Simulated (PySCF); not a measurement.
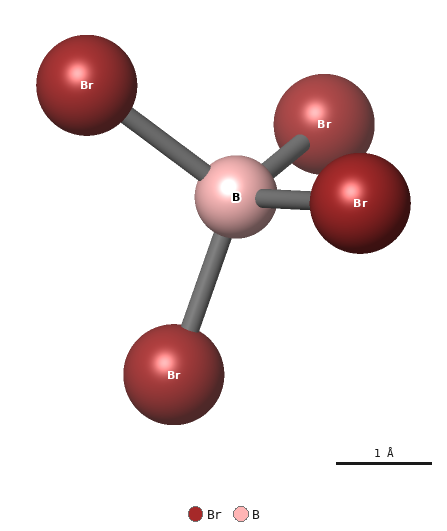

Fig. 1: The structure as given in the input (ball-and-stick view, seen at a tilt). Bond lengths as drawn: B–Br 2.02 to 2.03 Å.

**NMR shielding calculation, with input and output: BBr₄ (charge −1)**

System: BBr₄, charge −1, SMILES Br[B-](Br)(Br)Br.
Method: GIAO HCTH407/6-31G* NMR shielding, non-relativistic, gas phase (PySCF 2.14.0).

The geometry comes from this level: GFN2-xTB. Figures and captions count atoms from 1; the log counts them from 0 in places.

**What the program printed**
```
coarse grid: 34512 points
cycle   1  E = -10326.0085681626  dE = -3.874e+00  |g| = 4.285e-01  |ddm| = 2.703e+00
cycle   2  E = -10326.0031955420  dE =  5.373e-03  |g| = 5.585e-01  |ddm| = 1.579e+00
cycle   3  E = -10326.0583047332  dE = -5.511e-02  |g| = 8.666e-02  |ddm| = 6.605e-01
cycle   4  E = -10326.0603227933  dE = -2.018e-03  |g| = 4.108e-02  |ddm| = 1.567e-01
cycle   5  E = -10326.0608254695  dE = -5.027e-04  |g| = 2.245e-03  |ddm| = 4.862e-02
cycle   6  E = -10326.0608270550  dE = -1.586e-06  |g| = 2.054e-04  |ddm| = 2.793e-03
final grid: 63504 points
cycle   7  E = -10326.0607570030  dE =  1.045e-08  |g| = 5.755e-04  |ddm| = 1.904e-03
cycle   8  E = -10326.0607566256  dE =  3.774e-07  |g| = 1.252e-03  |ddm| = 2.021e-03
cycle   9  E = -10326.0607570992  dE = -4.736e-07  |g| = 9.117e-05  |ddm| = 1.398e-03
cycle  10  E = -10326.0607571002  dE = -9.277e-10  |g| = 6.271e-06  |ddm| = 8.725e-05
```

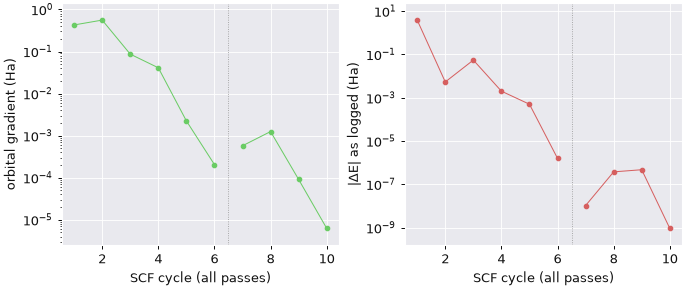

Fig. 2: Convergence of the self-consistent field: orbital gradient and size of the energy change against the SCF cycle. The dotted line marks the change from a coarse to the final integration grid. The first 6 cycles use a coarse grid, the final grid takes over at cycle 7, and the field converges after 10 cycles in all.

```
converged SCF energy = -10326.0607571002

GIAO shielding tensors (ppm)
atom      isotropic    diamagn.    paramagn.     s11        s22        s33       span
  0 Br    2188.630    3123.647    -935.017   1894.121   1894.363   2777.407    883.287
  1 B       86.738     185.562     -98.824     86.721     86.736     86.759      0.038
  2 Br    2188.128    3123.647    -935.518   1893.281   1893.452   2777.652    884.370
  3 Br    2188.969    3123.643    -934.674   1895.126   1895.419   2776.363    881.237
  4 Br    2188.692    3123.641    -934.949   1894.374   1894.745   2776.957    882.583
```

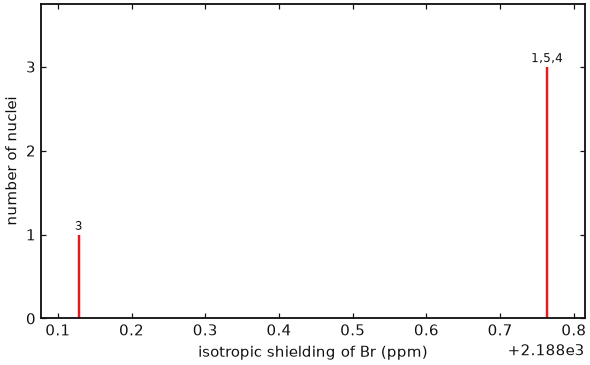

Fig. 3: Isotropic shieldings of the bromine nuclei in this fixed geometry, labelled by atom number; shielding grows to the right, so chemical shift grows to the left. The least shielded is Br3 (2188.1 ppm), the most shielded Br4 (2189.0 ppm).

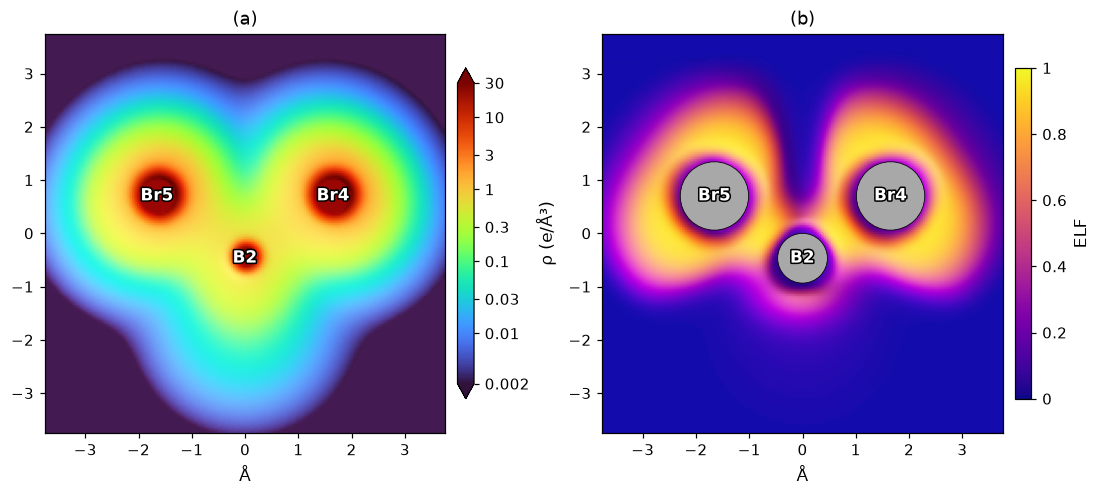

Fig. 4: (a) total electron density; (b) ELF on the plane of atoms Br4, B2 and Br5. Grey discs, where drawn, cover atomic cores. The plane passes through B and Br nuclei.

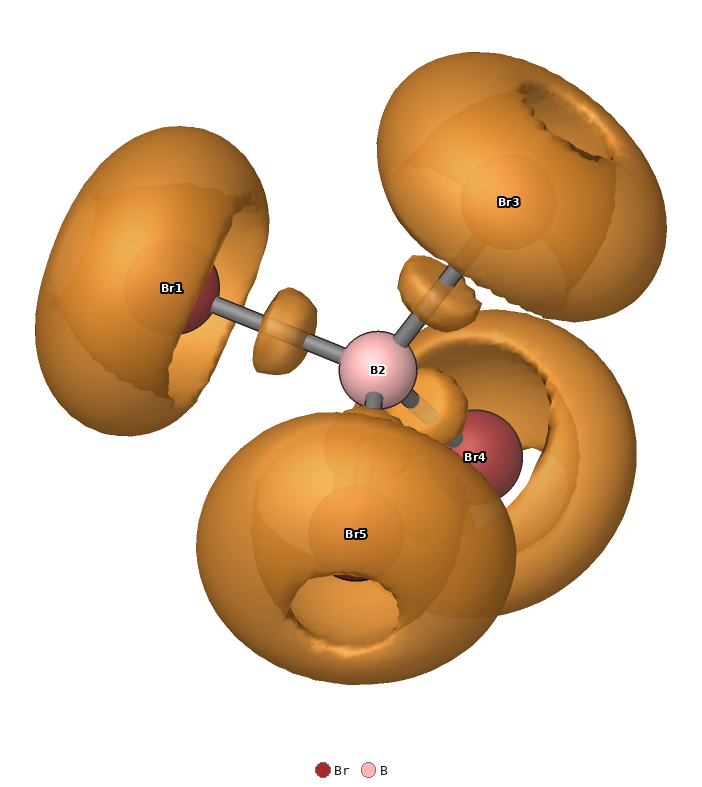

Fig. 5: Isosurface of the electron localisation function at 0.8 (orange), seen at an oblique angle. Only the valence region is drawn (cores and ρ < 0.01 e/Å³ removed).

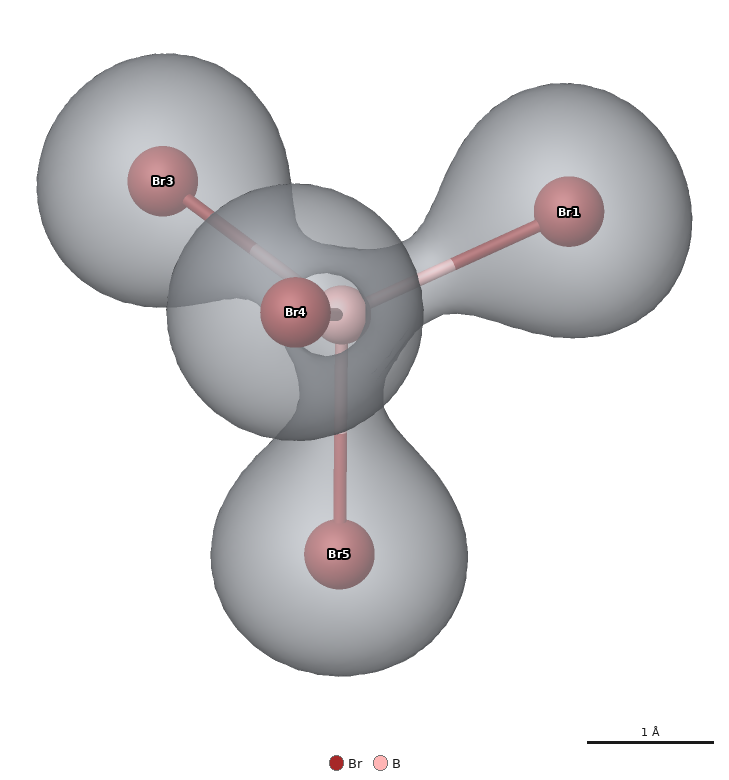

Fig. 6: Isosurface of the total electron density at 0.6 e/Å³ (grey), seen at a tilt. At this value the surface is in one piece. On the grid the lowest density along these lines, outside the cores, is 0.75 e/Å³ (B–Br, 2.02 Å).

This output came from the following input.

**Input file**
```
{"job": {"kind": "nmr", "xc": "HCTH407", "basis": "6-31G*", "pop": true}, "charge": -1, "multiplicity": 1}
Br    -1.362446    -0.853086     1.226727
B      0.001420     0.000421    -0.003727
Br     1.481861     0.831183     1.102042
Br    -0.896002     1.435050    -1.114811
Br     0.783789    -1.410716    -1.227417
```

The first line tells a small driver script what to run in PySCF; the rest is the geometry in Å.

Run as:
```bash
OMP_NUM_THREADS=1 python <driver script> task.json out
```

**Key numbers**

```tsv
quantity	value
outcome	converged
total energy	−10326.060757 hartree
HOMO	−2.06 eV
LUMO	3.46 eV
isotropic shielding, Br	2188.1 to 2189.0 ppm
isotropic shielding, B	86.7 ppm
hardware	1 CPU thread, shared host
wall time	32 s
peak memory	0.73 GiB
```

**Remarks**

Settings chosen away from the usual ones: HCTH407/6-31G*. Spin–orbit coupling is left out, which matters for the heavy atoms.

Hardware used: one thread of Arm Neoverse V1. The machine was shared with other jobs.
